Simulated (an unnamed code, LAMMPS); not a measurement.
## Liquid Al at 1200 K (86 atoms): a reference run and its variants

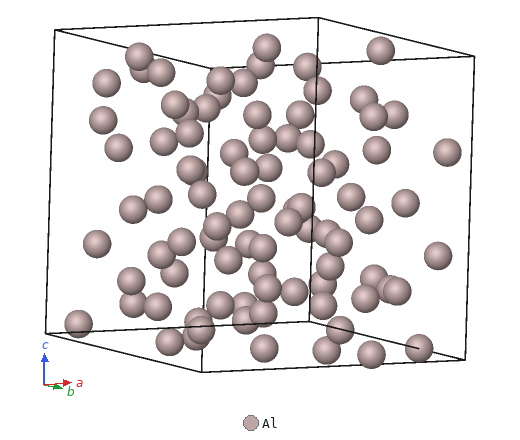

The cell (aluminium light grey). Some periodic images of atoms are drawn too.

Density of this cell: 2.26 g/cm³. The cell holds 86 atoms: 86 Al. Its edges and angles: a = 11.951 Å, b = 11.951 Å, c = 11.951 Å, α = 90.0°, β = 90.0°, γ = 90.0°. 86 atoms (86 Al) placed at random at 2.39 g/cm³, melted at 1400 K for 10 ps at fixed volume with the Finnis-Sinclair Al potential (Mendelev, file Al_mm.eam.fs of the LAMMPS distribution). Snapshot at the end of a hold of 10 ps at 1200 K and zero pressure.

Geometry: as built.

Reference run: Kohn-Sham DFT, PBE, PAW (set soft_2), plane waves (unnamed code), cutoff 420 eV, k-mesh 2×2×2, methfessel-paxton smearing of 0.15 eV.

| Quantity | Value |
| --- | --- |
| r.m.s. force component | 0.8174 eV/Å |
| pressure | -0.01865 GPa |
| spacing of highest filled and lowest empty level | 0.0273 eV |
| SCF cycles | 9 |
| time | 2.1 min on 4 threads of Arm Neoverse V2, shared host |

Variants, in no order:
A. dispersion D4
B. functional r2SCAN (500 eV)
C. cutoff 300 eV

Q: Order the variants from the smallest to the largest r.m.s. change of the forces.

A, C, B.

| variant | Δ force, r.m.s. (meV/Å) | share of r.m.s. force (%) |
| --- | --- | --- |
| A. dispersion D4 | 7.62 | 0.933 |
| C. cutoff 300 eV | 12.6 | 1.54 |
| B. functional r2SCAN (500 eV) | 46.6 | 5.70 |

[Hosts, paths, dates, database ids (printed as entryN), source tags and the programs' standing remarks are cut or masked in the printed files.]
